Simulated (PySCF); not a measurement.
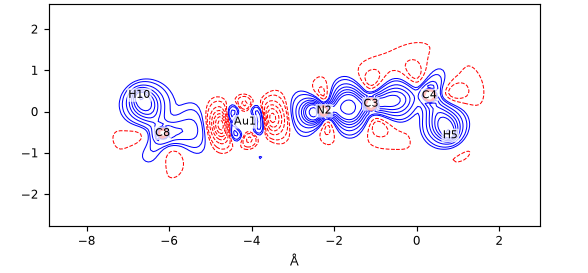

Au(NCMe)Me (C3H6AuN). Deformation density (molecule less spherical, spin-averaged free atoms) in the plane of Au1, N2, C3, C4, H5, C8 and H10; contours at ±0.05 to ±0.8 e/Å³; solid blue lines: gain, dashed red lines: loss.

PySCF calculation, B3LYP/def2-SVP, gas phase; geometry: GFN2-xTB. Core potentials replace the inner electrons of Au; spin–orbit coupling isn't included. This is a single-reference result, which may miss multireference character in this system. No frequency check shows the geometry to be a minimum. GFN2-xTB bond lengths at metals and heavier atoms can be off by up to 0.1 Å and shapes distorted, which carries into these values.

Geometry (Å), atoms numbered from 1:

```
Au1     -0.4940    0.0011    0.0001
N2       1.4422    0.0167   -0.0002
C3       2.5905    0.0009   -0.0002
C4       4.0192   -0.0165    0.0001
H5       4.3850    0.2382    0.9986
H6       4.3850    0.7442   -0.7064
H7       4.3848   -0.9854   -0.2921
C8      -2.5110   -0.0180   -0.0003
H9      -2.9402   -0.7174    0.6979
H10     -2.9401   -0.2456   -0.9703
H11     -2.9400    0.9633    0.2724
```

Describe the bonding that the map shows.

Answer. N2–C3: +0.82 e/Å³ at the bond critical point (bond length 1.15 Å, Mayer order 2.7). C4–H5: +0.68 e/Å³ at the bond critical point (bond length 1.09 Å, Mayer order 0.9). C8–H10: +0.64 e/Å³ at the bond critical point (bond length 1.08 Å, Mayer order 1.0). C3–C4: +0.46 e/Å³ at the bond critical point (bond length 1.43 Å, Mayer order 1.2). Au1–C8: +0.16 e/Å³ at the bond critical point (bond length 2.02 Å, Mayer order 1.0). Au1–N2: −0.10 e/Å³ at the bond critical point (bond length 1.94 Å, Mayer order 0.5); up to 0.6 Å beside the axis the gain reaches +0.21 e/Å³. In all, 2.4 electrons gather in the regions of gain relative to the promolecule. A small or negative value marks a very polar bond, one between electron-rich atoms, whose free-atom densities already overlap strongly, a long bond to a heavier atom, or a closed-shell contact such as a hydrogen bond.

Where do the Hirshfeld charges lie?

Answer. The highest Hirshfeld charge is on C3 (+0.14 e), the lowest on C8 (−0.26 e).

| atom | charge (e) |
| --- | --- |
| Au1 | +0.05 |
| N2 | −0.12 |
| C3 | +0.14 |
| C4 | −0.06 |
| H5 | +0.08 |
| H6 | +0.08 |
| H7 | +0.08 |
| C8 | −0.26 |
| H9 | 0.00 |
| H10 | 0.00 |
| H11 | 0.00 |

Timing: the PySCF run behind this (11 atoms in its input) took 36 s on one thread of Intel Xeon at 2.5 GHz (Skylake/Cascade Lake). The host was shared with other jobs, which can slow a run.
